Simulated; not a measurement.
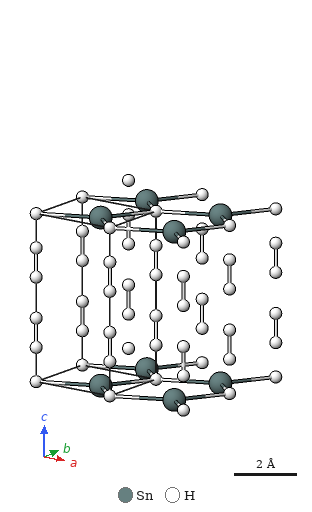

Starting structure of a crystal of SnH₅ (a generated structure, set up in P-6m2) (coarse preliminary run). Style: ball-and-stick. Shown: the cell of the calculation, repeated 2 × 2 × 1 with one cell outlined, slightly off an axis.

These are results of an electronic-structure code, DFT PBE, scalar-relativistic, plane waves, PAW, not measurements.

Input file:
```yaml
crystal:
  lattice:
    - [3.90523912, 0.0, 0.0]
    - [-1.95261956, 3.38203628, 0.0]
    - [0.0, 0.0, 5.49292499]
  atoms:
    - { symbol: Sn, position: [0.66666667, 0.33333333, 0.0] }
    - { symbol: H, position: [0.0, 0.0, 0.0] }
    - { symbol: H, position: [0.0, 0.0, 0.2040403] }
    - { symbol: H, position: [0.0, 0.0, 0.7959597] }
    - { symbol: H, position: [0.0, 0.0, 0.62195132] }
    - { symbol: H, position: [0.0, 0.0, 0.37804868] }
basis:
  ecutwfc: 420
kpoints:
  mp_grid: { grid: [6, 6, 4] }
hamiltonian:
  xc: pbe
scf:
  occupations: { method: gaussian, width: 0.1 }
  lower_state_search: "off"
output:
  forces: true
  stress: true
  eigenvalues: true
relax:
  adjacent_minimum: "off"
  f_tol: 0.04
  max_steps: 70
  cell: { stress_tol: 0.4 }
```

Run as
```bash
dft run input.yaml --threads 1 --pin off --max-ram 2560MiB --backend cpu --events-out ev --progress --plain --runs-dir out
```

Predict the outcome.

The energy falls by 362 meV per atom in 27 accepted moves (31 points after the start). The largest force component goes from 2.1 to 0.021 eV/Å. The pressure goes from 1.76 to 0.06 GPa. The line search rejected the trial step at point 9 of the run, counted from 0. The SCF was repeated 3 times at an unchanged geometry on a basis and grid sized afresh for the cell, which shifted the energy by 20.8 meV per atom at most. The largest moves relative to the cell, 1.20 Å, are those of H3 and H4. H3 goes along +c. Sn stays in place. The drawn cell changes as follows: a = b 3.905 → 3.584 Å (−8.2 %), c 5.493 → 10.596 Å (+92.9 %); the volume changes by +62.5 %. Some distances before and after: H3–H6 0.956 → 0.751 Å, Sn1–H2 2.255 → 2.069 Å. The space group stays P-6m2 (No. 187). Cost: 4.6 min on 1 thread of Intel(R) Xeon(R) Processor @ 2.50GHz (Skylake/Cascade Lake) (shared host), peak memory 0.4 GiB.

Final geometry:

```
Sn H
1.0
     3.58371    0.00000    0.00000
    -1.79185    3.10358    0.00000
     0.00000    0.00000   10.59650
Sn H
1 5
Direct
  0.66667 0.33333 0.00000
  0.00000 0.00000 0.00000
  0.00000 0.00000 0.31686
  0.00000 0.00000 0.68314
  0.00000 0.00000 0.61230
  0.00000 0.00000 0.38770
```

After the run, drawn alike:

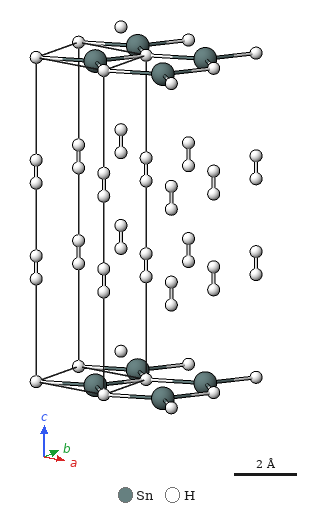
